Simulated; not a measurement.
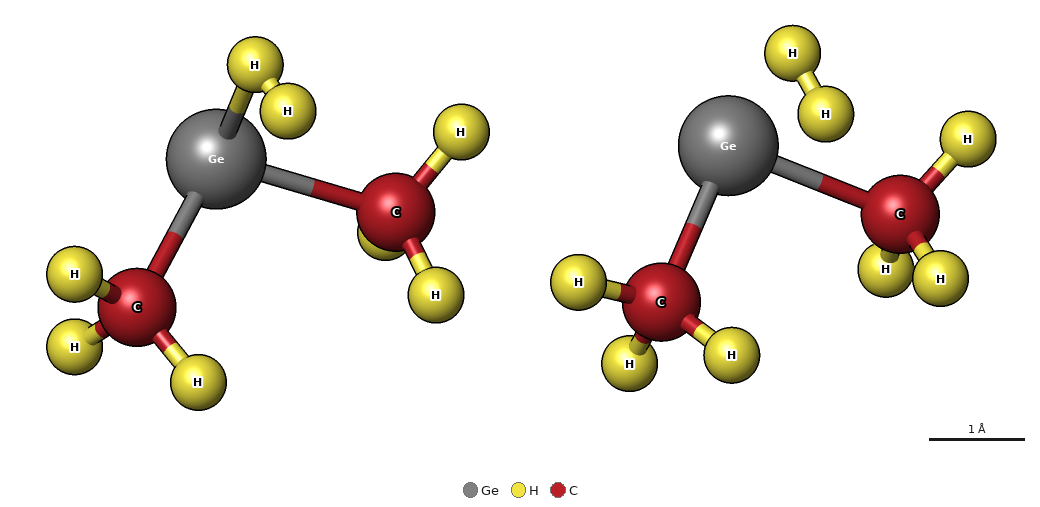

Two geometries of C2H8Ge (started from a transition state, displaced along its imaginary mode), drawn at one scale. One is the start of a relaxation, the other its converged end. Style: ball-and-stick. Shown at a tilt.

Level of theory: RKS PBE0-D4/def2-TZVP. Settings: force threshold 0.005 eV/Å; at most 200 steps.

Q: Which of the two is the end point?

A: The right one is the relaxed one. Over 10 accepted moves (11 points after the start) the energy falls by 0.439 eV. Largest force component: 3.9 eV/Å at the start, 0.0019 eV/Å at the end. The line search rejected the trial step at point 9 of the run, counted from 0. The largest move after the best rigid fit is that of an H atom, 0.47 Å. By element the largest moves are H 0.47 Å, Ge 0.17 Å, C 0.17 Å. Among the contacts that change: Ge–H 1.800 → 2.258 Å, Ge–H 1.972 → 2.390 Å, H–H 0.674 → 0.760 Å, C–Ge 2.028 → 2.002 Å. Bond angles that change, for instance: C–Ge–C 106.6° → 97.1°, Ge–C–H 118.7° → 114.7°, Ge–C–H 101.0° → 104.9°. Among other motions, groups turn about C–Ge by about 20°, C–Ge by about 20°.

Cost: the PBE0-D4/def2-TZVP run behind this (11 atoms in its input) took 26 s of wall time on 4 threads (processor not recorded). The program was a development build.
